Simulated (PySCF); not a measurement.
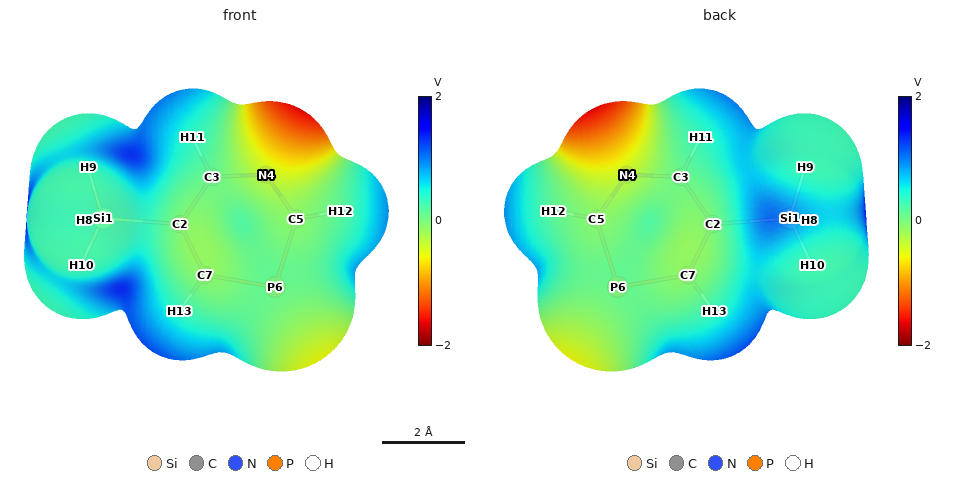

C4H6NPSi (SMILES [SiH3]c1cncpc1). The electrostatic potential painted on the density surface at 0.002 e/bohr³, seen from the front and from behind; red is negative and blue positive.

Geometry: GFN2-xTB.

Level of theory: PySCF, PBE0/pcSseg-1, SCF density, gas phase, non-relativistic.

```yaml
atoms:
  - { symbol: Si, position_ang: [2.1759, -0.1924, -0.1480] }
  - { symbol: C, position_ang: [0.2952, 0.0070, -0.0781] }
  - { symbol: C, position_ang: [-0.4432, -0.7003, 0.8715] }
  - { symbol: N, position_ang: [-1.7493, -0.6500, 1.0455] }
  - { symbol: C, position_ang: [-2.5212, 0.1095, 0.3087] }
  - { symbol: P, position_ang: [-2.0583, 1.1755, -0.9954] }
  - { symbol: C, position_ang: [-0.3476, 0.8697, -0.9507] }
  - { symbol: H, position_ang: [2.7786, 0.8419, 0.6957] }
  - { symbol: H, position_ang: [2.5177, -1.5273, 0.3408] }
  - { symbol: H, position_ang: [2.6018, -0.0195, -1.5374] }
  - { symbol: H, position_ang: [0.0702, -1.3713, 1.5504] }
  - { symbol: H, position_ang: [-3.5773, 0.0523, 0.5574] }
  - { symbol: H, position_ang: [0.2532, 1.4054, -1.6781] }
```

### Which sites attract a positive test charge, and which a negative one?

A positive charge is drawn to the negative regions and a negative charge to the positive ones. The most negative region (about −1.6 V) lies over N4, the most positive (about +1.4 V) over Si1. N4 is a likely acceptor of a hydrogen bond.

The PBE0/pcSseg-1 NMR shielding run behind this (13 atoms in its input) took 52 s of wall time on one thread of Intel Xeon Platinum 8175M, with a peak memory of 0.75 GiB. The host was shared, so the time is rough.
